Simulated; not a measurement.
**Molecular dynamics of CH4AlCl3 (part 1 of 3)**

System: CH4AlCl3.
Method: RKS B3LYP-D4/def2-SVP.

It belongs to a series of runs on one base structure; here: dynamics from the highest image of the converged band. Figures and captions count atoms from 1; the log counts them from 0 in places.

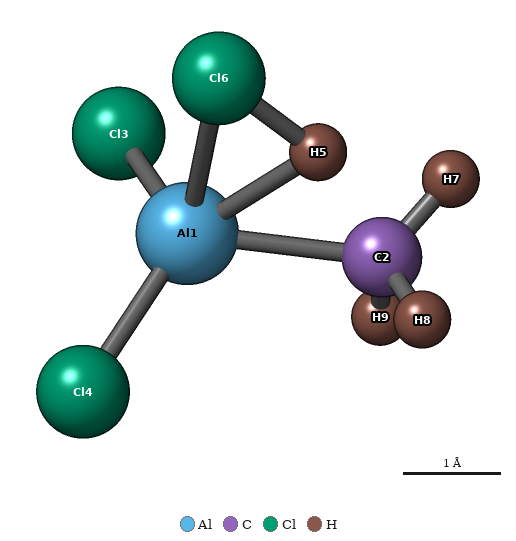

Fig. 1: The structure as given in the input (ball-and-stick view, seen at a tilt; atoms are numbered from 1 in the order of the input). Sticks mark near contacts.

Input file
```yaml
crystal:
  periodic: [false, false, false]
  atoms:
    - { symbol: Al, position_ang: [-0.819634, 0.551919, -0.274711] }
    - { symbol: C, position_ang: [0.489001, -0.895971, 0.279041] }
    - { symbol: Cl, position_ang: [-1.423653, 0.45148, -2.288168] }
    - { symbol: Cl, position_ang: [-2.21017, 1.063842, 1.218722] }
    - { symbol: H, position_ang: [1.06242, 0.623288, 0.103618] }
    - { symbol: Cl, position_ang: [1.054938, 2.060085, -0.136006] }
    - { symbol: H, position_ang: [1.363179, -1.184396, -0.327676] }
    - { symbol: H, position_ang: [0.738657, -0.975335, 1.348167] }
    - { symbol: H, position_ang: [-0.254637, -1.695012, 0.077114] }
basis:
  gaussian: { orbitals: def2-SVP }
hamiltonian:
  xc: b3lyp
  dispersion: d4
md:
  timestep: 0.5
  n_steps: 200
  ensemble: nve
  temperature: 100.0
  initial_velocities: maxwell_boltzmann
  seed: 9440
```

Run on 2 threads of Arm Neoverse V1, 24 GiB of memory available, shared host.

Run as:
```bash
dft run input.yaml --threads 2 --pin off --max-ram 3072MiB --backend cpu --events-out ev --progress --plain --runs-dir out
```

Log
```
Engine: dft, aarch64-unknown-linux-gnu
Functional definition: B3LYP
  parameter a0 = 0.2
  parameter ax = 0.72
  parameter ac = 0.81
  exchange = (1 - a0 - ax)*slater_x + ax*b88_x + a0*exact_x
  correlation = (1 - ac)*vwn_rpa_c + ac*lyp_c
1066 factors; integrals over basis functions are off by at most 3.4e-4 eV
mean field evaluation 1: about -45252.8312 eV, gradient 4.7e1 eV
mean field evaluation 2: about -45249.2201 eV, gradient 5.7e1 eV
mean field evaluation 4: about -45258.3240 eV, gradient 2.3e0 eV
mean field evaluation 8: about -45258.3474 eV, gradient 7.5e-2 eV
mean field evaluation 16: about -45258.3474 eV, gradient 1.8e-5 eV
mean field -45258.34739371 eV, -1663.2135895091 hartree, gradient 1.8e-5 eV, S^2 0.000000; 0 other end points of the search recorded, 0 dependent functions left out
the calculation of the forces begins
reference -45258.34764652 eV, -1663.2135987997 hartree; 37, 37 occupied and 69, 69 virtual orbitals, 1066 factors
md step     0: t =     0.00 fs  T =   100.0 K  F+E_penalty+E_count = -45258.78260417 eV  E_kin = 0.090482 eV  conserved = -45258.69212217 eV  (25 SCF iters)
these checks for a lower state are left out or cut short: starts, cluster_reference, orbital_swaps, neighbouring_geometries, increment
1066 factors; integrals over basis functions are off by at most 3.3e-4 eV
mean field -45258.34567449 eV, -1663.2135263290 hartree, gradient 7.5e-6 eV, S^2 0.000000; 0 other end points of the search recorded, 0 dependent functions left out
the calculation of the forces begins
reference -45258.34592721 eV, -1663.2135356162 hartree; 37, 37 occupied and 69, 69 virtual orbitals, 1066 factors
md step     1: t =     0.50 fs  T =    98.1 K  F+E_penalty+E_count = -45258.78087890 eV  E_kin = 0.088778 eV  conserved = -45258.69210114 eV  (24 SCF iters)
[... from here on the SCF iterations and repeated set-up lines of each step are left out, up to the last step ...]
md step     2: t =     1.00 fs  T =    93.1 K  F+E_penalty+E_count = -45258.77627790 eV  E_kin = 0.084247 eV  conserved = -45258.69203076 eV  (25 SCF iters)
md step     3: t =     1.50 fs  T =    86.2 K  F+E_penalty+E_count = -45258.76992547 eV  E_kin = 0.077994 eV  conserved = -45258.69193164 eV  (24 SCF iters)
md step     4: t =     2.00 fs  T =    79.1 K  F+E_penalty+E_count = -45258.76338577 eV  E_kin = 0.071549 eV  conserved = -45258.69183719 eV  (23 SCF iters)
md step     5: t =     2.50 fs  T =    73.3 K  F+E_penalty+E_count = -45258.75814162 eV  E_kin = 0.066361 eV  conserved = -45258.69178075 eV  (24 SCF iters)
md step     6: t =     3.00 fs  T =    70.0 K  F+E_penalty+E_count = -45258.75508100 eV  E_kin = 0.063301 eV  conserved = -45258.69178010 eV  (23 SCF iters)
md step     7: t =     3.50 fs  T =    69.0 K  F+E_penalty+E_count = -45258.75422792 eV  E_kin = 0.062400 eV  conserved = -45258.69182837 eV  (23 SCF iters)
md step     8: t =     4.00 fs  T =    69.6 K  F+E_penalty+E_count = -45258.75484595 eV  E_kin = 0.062947 eV  conserved = -45258.69189855 eV  (24 SCF iters)
md step     9: t =     4.50 fs  T =    70.6 K  F+E_penalty+E_count = -45258.75584796 eV  E_kin = 0.063890 eV  conserved = -45258.69195792 eV  (23 SCF iters)
md step    10: t =     5.00 fs  T =    71.1 K  F+E_penalty+E_count = -45258.75629932 eV  E_kin = 0.064316 eV  conserved = -45258.69198282 eV  (24 SCF iters)
md step    11: t =     5.50 fs  T =    70.5 K  F+E_penalty+E_count = -45258.75579001 eV  E_kin = 0.063824 eV  conserved = -45258.69196619 eV  (23 SCF iters)
md step    12: t =     6.00 fs  T =    69.2 K  F+E_penalty+E_count = -45258.75455497 eV  E_kin = 0.062638 eV  conserved = -45258.69191672 eV  (23 SCF iters)
md step    13: t =     6.50 fs  T =    68.0 K  F+E_penalty+E_count = -45258.75335035 eV  E_kin = 0.061498 eV  conserved = -45258.69185229 eV  (23 SCF iters)
md step    14: t =     7.00 fs  T =    67.8 K  F+E_penalty+E_count = -45258.75317819 eV  E_kin = 0.061385 eV  conserved = -45258.69179324 eV  (24 SCF iters)
md step    15: t =     7.50 fs  T =    69.9 K  F+E_penalty+E_count = -45258.75496786 eV  E_kin = 0.063212 eV  conserved = -45258.69175635 eV  (23 SCF iters)
md step    16: t =     8.00 fs  T =    74.7 K  F+E_penalty+E_count = -45258.75930303 eV  E_kin = 0.067550 eV  conserved = -45258.69175261 eV  (23 SCF iters)
md step    17: t =     8.50 fs  T =    82.3 K  F+E_penalty+E_count = -45258.76624469 eV  E_kin = 0.074459 eV  conserved = -45258.69178530 eV  (23 SCF iters)
md step    18: t =     9.00 fs  T =    92.2 K  F+E_penalty+E_count = -45258.77527748 eV  E_kin = 0.083428 eV  conserved = -45258.69184966 eV  (25 SCF iters)
md step    19: t =     9.50 fs  T =   103.3 K  F+E_penalty+E_count = -45258.78538658 eV  E_kin = 0.093453 eV  conserved = -45258.69193330 eV  (25 SCF iters)
md step    20: t =    10.00 fs  T =   114.1 K  F+E_penalty+E_count = -45258.79525879 eV  E_kin = 0.103241 eV  conserved = -45258.69201737 eV  (25 SCF iters)
md step    21: t =    10.50 fs  T =   123.2 K  F+E_penalty+E_count = -45258.80358248 eV  E_kin = 0.111502 eV  conserved = -45258.69208031 eV  (26 SCF iters)
md step    22: t =    11.00 fs  T =   129.6 K  F+E_penalty+E_count = -45258.80938921 eV  E_kin = 0.117286 eV  conserved = -45258.69210299 eV  (25 SCF iters)
md step    23: t =    11.50 fs  T =   132.9 K  F+E_penalty+E_count = -45258.81234804 eV  E_kin = 0.120272 eV  conserved = -45258.69207619 eV  (25 SCF iters)
md step    24: t =    12.00 fs  T =   133.6 K  F+E_penalty+E_count = -45258.81289985 eV  E_kin = 0.120893 eV  conserved = -45258.69200659 eV  (24 SCF iters)
md step    25: t =    12.50 fs  T =   132.9 K  F+E_penalty+E_count = -45258.81214393 eV  E_kin = 0.120227 eV  conserved = -45258.69191742 eV  (23 SCF iters)
md step    26: t =    13.00 fs  T =   132.2 K  F+E_penalty+E_count = -45258.81147256 eV  E_kin = 0.119632 eV  conserved = -45258.69184092 eV  (23 SCF iters)
md step    27: t =    13.50 fs  T =   132.9 K  F+E_penalty+E_count = -45258.81207381 eV  E_kin = 0.120269 eV  conserved = -45258.69180465 eV  (24 SCF iters)
md step    28: t =    14.00 fs  T =   135.6 K  F+E_penalty+E_count = -45258.81451279 eV  E_kin = 0.122695 eV  conserved = -45258.69181795 eV  (23 SCF iters)
md step    29: t =    14.50 fs  T =   140.0 K  F+E_penalty+E_count = -45258.81858697 eV  E_kin = 0.126719 eV  conserved = -45258.69186838 eV  (24 SCF iters)
md step    30: t =    15.00 fs  T =   145.4 K  F+E_penalty+E_count = -45258.82351297 eV  E_kin = 0.131584 eV  conserved = -45258.69192929 eV  (24 SCF iters)
md step    31: t =    15.50 fs  T =   150.7 K  F+E_penalty+E_count = -45258.82833464 eV  E_kin = 0.136362 eV  conserved = -45258.69197313 eV  (23 SCF iters)
md step    32: t =    16.00 fs  T =   155.1 K  F+E_penalty+E_count = -45258.83235031 eV  E_kin = 0.140367 eV  conserved = -45258.69198289 eV  (24 SCF iters)
md step    33: t =    16.50 fs  T =   158.5 K  F+E_penalty+E_count = -45258.83538453 eV  E_kin = 0.143428 eV  conserved = -45258.69195627 eV  (24 SCF iters)
md step    34: t =    17.00 fs  T =   161.3 K  F+E_penalty+E_count = -45258.83783446 eV  E_kin = 0.145931 eV  conserved = -45258.69190321 eV  (23 SCF iters)
md step    35: t =    17.50 fs  T =   164.3 K  F+E_penalty+E_count = -45258.84052303 eV  E_kin = 0.148683 eV  conserved = -45258.69184034 eV  (23 SCF iters)
md step    36: t =    18.00 fs  T =   168.7 K  F+E_penalty+E_count = -45258.84444271 eV  E_kin = 0.152658 eV  conserved = -45258.69178462 eV  (23 SCF iters)
md step    37: t =    18.50 fs  T =   175.4 K  F+E_penalty+E_count = -45258.85048086 eV  E_kin = 0.158730 eV  conserved = -45258.69175048 eV  (23 SCF iters)
md step    38: t =    19.00 fs  T =   185.1 K  F+E_penalty+E_count = -45258.85918812 eV  E_kin = 0.167441 eV  conserved = -45258.69174690 eV  (23 SCF iters)
md step    39: t =    19.50 fs  T =   197.7 K  F+E_penalty+E_count = -45258.87063096 eV  E_kin = 0.178854 eV  conserved = -45258.69177661 eV  (23 SCF iters)
md step    40: t =    20.00 fs  T =   212.8 K  F+E_penalty+E_count = -45258.88434597 eV  E_kin = 0.192510 eV  conserved = -45258.69183565 eV  (24 SCF iters)
md step    41: t =    20.50 fs  T =   229.3 K  F+E_penalty+E_count = -45258.89940308 eV  E_kin = 0.207489 eV  conserved = -45258.69191375 eV  (28 SCF iters)
md step    42: t =    21.00 fs  T =   246.0 K  F+E_penalty+E_count = -45258.91457297 eV  E_kin = 0.222578 eV  conserved = -45258.69199504 eV  (28 SCF iters, 3 dispersion substeps)
md step    43: t =    21.50 fs  T =   261.4 K  F+E_penalty+E_count = -45258.92858021 eV  E_kin = 0.236519 eV  conserved = -45258.69206081 eV  (26 SCF iters, 3 dispersion substeps)
md step    44: t =    22.00 fs  T =   274.4 K  F+E_penalty+E_count = -45258.94039805 eV  E_kin = 0.248304 eV  conserved = -45258.69209416 eV  (28 SCF iters, 3 dispersion substeps)
md step    45: t =    22.50 fs  T =   284.5 K  F+E_penalty+E_count = -45258.94951148 eV  E_kin = 0.257426 eV  conserved = -45258.69208578 eV  (28 SCF iters, 3 dispersion substeps)
md step    46: t =    23.00 fs  T =   291.8 K  F+E_penalty+E_count = -45258.95605685 eV  E_kin = 0.264017 eV  conserved = -45258.69203937 eV  (28 SCF iters, 3 dispersion substeps)
md step    47: t =    23.50 fs  T =   297.1 K  F+E_penalty+E_count = -45258.96075921 eV  E_kin = 0.268787 eV  conserved = -45258.69197268 eV  (28 SCF iters, 3 dispersion substeps)
md step    48: t =    24.00 fs  T =   301.4 K  F+E_penalty+E_count = -45258.96465465 eV  E_kin = 0.272742 eV  conserved = -45258.69191254 eV  (29 SCF iters, 3 dispersion substeps)
md step    49: t =    24.50 fs  T =   305.9 K  F+E_penalty+E_count = -45258.96868241 eV  E_kin = 0.276799 eV  conserved = -45258.69188302 eV  (29 SCF iters, 3 dispersion substeps)
md step    50: t =    25.00 fs  T =   311.0 K  F+E_penalty+E_count = -45258.97331929 eV  E_kin = 0.281425 eV  conserved = -45258.69189412 eV  (28 SCF iters, 3 dispersion substeps)
md step    51: t =    25.50 fs  T =   316.6 K  F+E_penalty+E_count = -45258.97842583 eV  E_kin = 0.286489 eV  conserved = -45258.69193733 eV  (28 SCF iters, 3 dispersion substeps)
md step    52: t =    26.00 fs  T =   322.0 K  F+E_penalty+E_count = -45258.98337329 eV  E_kin = 0.291383 eV  conserved = -45258.69199050 eV  (28 SCF iters, 3 dispersion substeps)
md step    53: t =    26.50 fs  T =   326.4 K  F+E_penalty+E_count = -45258.98737787 eV  E_kin = 0.295349 eV  conserved = -45258.69202906 eV  (28 SCF iters, 3 dispersion substeps)
md step    54: t =    27.00 fs  T =   329.2 K  F+E_penalty+E_count = -45258.98987522 eV  E_kin = 0.297839 eV  conserved = -45258.69203665 eV  (28 SCF iters, 3 dispersion substeps)
md step    55: t =    27.50 fs  T =   330.2 K  F+E_penalty+E_count = -45258.99077538 eV  E_kin = 0.298766 eV  conserved = -45258.69200978 eV  (28 SCF iters, 3 dispersion substeps)
md step    56: t =    28.00 fs  T =   330.0 K  F+E_penalty+E_count = -45258.99052079 eV  E_kin = 0.298564 eV  conserved = -45258.69195680 eV  (28 SCF iters, 3 dispersion substeps)
md step    57: t =    28.50 fs  T =   329.4 K  F+E_penalty+E_count = -45258.98996144 eV  E_kin = 0.298069 eV  conserved = -45258.69189294 eV  (28 SCF iters, 3 dispersion substeps)
md step    58: t =    29.00 fs  T =   329.7 K  F+E_penalty+E_count = -45258.99011811 eV  E_kin = 0.298283 eV  conserved = -45258.69183511 eV  (29 SCF iters, 3 dispersion substeps)
md step    59: t =    29.50 fs  T =   331.7 K  F+E_penalty+E_count = -45258.99191471 eV  E_kin = 0.300117 eV  conserved = -45258.69179796 eV  (29 SCF iters, 3 dispersion substeps)
md step    60: t =    30.00 fs  T =   336.1 K  F+E_penalty+E_count = -45258.99594487 eV  E_kin = 0.304154 eV  conserved = -45258.69179123 eV  (29 SCF iters, 3 dispersion substeps)
md step    61: t =    30.50 fs  T =   343.2 K  F+E_penalty+E_count = -45259.00231570 eV  E_kin = 0.310497 eV  conserved = -45258.69181829 eV  (29 SCF iters, 3 dispersion substeps)
md step    62: t =    31.00 fs  T =   352.2 K  F+E_penalty+E_count = -45259.01059368 eV  E_kin = 0.318718 eV  conserved = -45258.69187580 eV  (26 SCF iters, 3 dispersion substeps)
md step    63: t =    31.50 fs  T =   362.4 K  F+E_penalty+E_count = -45259.01986290 eV  E_kin = 0.327910 eV  conserved = -45258.69195309 eV  (28 SCF iters, 3 dispersion substeps)
md step    64: t =    32.00 fs  T =   372.3 K  F+E_penalty+E_count = -45259.02889717 eV  E_kin = 0.336864 eV  conserved = -45258.69203351 eV  (28 SCF iters, 3 dispersion substeps)
md step    65: t =    32.50 fs  T =   380.5 K  F+E_penalty+E_count = -45259.03642586 eV  E_kin = 0.344328 eV  conserved = -45258.69209742 eV  (29 SCF iters, 3 dispersion substeps)
md step    66: t =    33.00 fs  T =   386.1 K  F+E_penalty+E_count = -45259.04144531 eV  E_kin = 0.349318 eV  conserved = -45258.69212704 eV  (28 SCF iters, 3 dispersion substeps)
md step    67: t =    33.50 fs  T =   388.3 K  F+E_penalty+E_count = -45259.04349483 eV  E_kin = 0.351382 eV  conserved = -45258.69211290 eV  (28 SCF iters, 3 dispersion substeps)
md step    68: t =    34.00 fs  T =   387.6 K  F+E_penalty+E_count = -45259.04279705 eV  E_kin = 0.350738 eV  conserved = -45258.69205954 eV  (28 SCF iters, 3 dispersion substeps)
md step    69: t =    34.50 fs  T =   384.8 K  F+E_penalty+E_count = -45259.04018014 eV  E_kin = 0.348194 eV  conserved = -45258.69198643 eV  (28 SCF iters, 3 dispersion substeps)
md step    70: t =    35.00 fs  T =   381.1 K  F+E_penalty+E_count = -45259.03677271 eV  E_kin = 0.344851 eV  conserved = -45258.69192161 eV  (28 SCF iters, 3 dispersion substeps)
md step    71: t =    35.50 fs  T =   377.6 K  F+E_penalty+E_count = -45259.03357132 eV  E_kin = 0.341682 eV  conserved = -45258.69188965 eV  (28 SCF iters, 3 dispersion substeps)
md step    72: t =    36.00 fs  T =   374.8 K  F+E_penalty+E_count = -45259.03106501 eV  E_kin = 0.339165 eV  conserved = -45258.69189995 eV  (28 SCF iters, 3 dispersion substeps)
md step    73: t =    36.50 fs  T =   372.6 K  F+E_penalty+E_count = -45259.02909200 eV  E_kin = 0.337150 eV  conserved = -45258.69194245 eV  (28 SCF iters, 3 dispersion substeps)
md step    74: t =    37.00 fs  T =   370.2 K  F+E_penalty+E_count = -45259.02699129 eV  E_kin = 0.334998 eV  conserved = -45258.69199368 eV  (28 SCF iters, 3 dispersion substeps)
md step    75: t =    37.50 fs  T =   366.8 K  F+E_penalty+E_count = -45259.02396050 eV  E_kin = 0.331932 eV  conserved = -45258.69202857 eV  (28 SCF iters, 3 dispersion substeps)
md step    76: t =    38.00 fs  T =   361.9 K  F+E_penalty+E_count = -45259.01944291 eV  E_kin = 0.327412 eV  conserved = -45258.69203113 eV  (29 SCF iters, 3 dispersion substeps)
md step    77: t =    38.50 fs  T =   355.2 K  F+E_penalty+E_count = -45259.01338272 eV  E_kin = 0.321385 eV  conserved = -45258.69199820 eV  (28 SCF iters, 3 dispersion substeps)
md step    78: t =    39.00 fs  T =   347.4 K  F+E_penalty+E_count = -45259.00627982 eV  E_kin = 0.314341 eV  conserved = -45258.69193837 eV  (23 SCF iters, 3 dispersion substeps)
md step    79: t =    39.50 fs  T =   339.5 K  F+E_penalty+E_count = -45258.99906240 eV  E_kin = 0.307196 eV  conserved = -45258.69186668 eV  (23 SCF iters, 3 dispersion substeps)
md step    80: t =    40.00 fs  T =   332.7 K  F+E_penalty+E_count = -45258.99285094 eV  E_kin = 0.301050 eV  conserved = -45258.69180073 eV  (23 SCF iters, 3 dispersion substeps)
md step    81: t =    40.50 fs  T =   328.2 K  F+E_penalty+E_count = -45258.98868690 eV  E_kin = 0.296933 eV  conserved = -45258.69175436 eV  (23 SCF iters, 3 dispersion substeps)
md step    82: t =    41.00 fs  T =   326.7 K  F+E_penalty+E_count = -45258.98729784 eV  E_kin = 0.295559 eV  conserved = -45258.69173836 eV  (26 SCF iters, 3 dispersion substeps)
md step    83: t =    41.50 fs  T =   328.4 K  F+E_penalty+E_count = -45258.98892963 eV  E_kin = 0.297173 eV  conserved = -45258.69175697 eV  (22 SCF iters, 3 dispersion substeps)
md step    84: t =    42.00 fs  T =   333.2 K  F+E_penalty+E_count = -45258.99327926 eV  E_kin = 0.301472 eV  conserved = -45258.69180761 eV  (22 SCF iters, 3 dispersion substeps)
md step    85: t =    42.50 fs  T =   340.0 K  F+E_penalty+E_count = -45258.99953919 eV  E_kin = 0.307659 eV  conserved = -45258.69188054 eV  (23 SCF iters, 3 dispersion substeps)
md step    86: t =    43.00 fs  T =   347.7 K  F+E_penalty+E_count = -45259.00655652 eV  E_kin = 0.314597 eV  conserved = -45258.69195959 eV  (23 SCF iters, 3 dispersion substeps)
md step    87: t =    43.50 fs  T =   354.8 K  F+E_penalty+E_count = -45259.01309094 eV  E_kin = 0.321066 eV  conserved = -45258.69202525 eV  (23 SCF iters, 3 dispersion substeps)
md step    88: t =    44.00 fs  T =   360.4 K  F+E_penalty+E_count = -45259.01812361 eV  E_kin = 0.326064 eV  conserved = -45258.69205935 eV  (23 SCF iters, 3 dispersion substeps)
md step    89: t =    44.50 fs  T =   363.7 K  F+E_penalty+E_count = -45259.02113705 eV  E_kin = 0.329085 eV  conserved = -45258.69205188 eV  (23 SCF iters, 3 dispersion substeps)
```

Run time: the B3LYP-D4/def2-SVP dynamics run behind this (9 atoms in its input) took 10 min on 2 threads of Arm Neoverse V1. The machine was shared, and the program was a development build.
